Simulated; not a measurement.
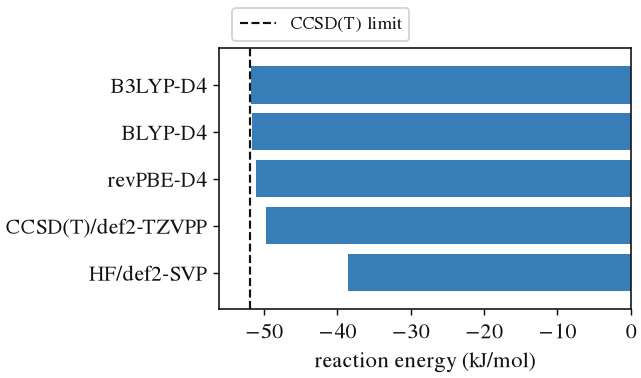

Electronic reaction energy of C₃H₉As (CC[AsH]C) + SiH₄ ([SiH4]) → C₂H₉AsSi (C[AsH]C[SiH3]) + CH₄ (C) (SMILES in brackets) at several levels (functionals in def2-TZVPP unless a basis is named), isolated molecules at PBE0-D4 triple-zeta geometries, minima by their frequencies, no zero-point or thermal terms. The line is frozen-core CCSD(T) at the basis limit (MP2 extrapolated from triple and quadruple zeta, plus CCSD(T) less MP2 in a smaller set). The distance of CCSD(T)/def2-TZVPP and HF/def2-SVP to the limit includes basis error.

Which level comes closest to the line (CCSD(T) limit), and which misses most?

Closest B3LYP-D4 (−51.9 kJ/mol), against −52.0 kJ/mol; farthest HF/def2-SVP (−38.5 kJ/mol).

What range do the values span, the line included?

From −52.0 kJ/mol (CCSD(T) limit) to −38.5 kJ/mol (HF/def2-SVP).

Note: no scalar relativity up to krypton; outer-core shells are correlated without core-valence functions, which makes the correlated values less sure; one conformer of each flexible molecule.
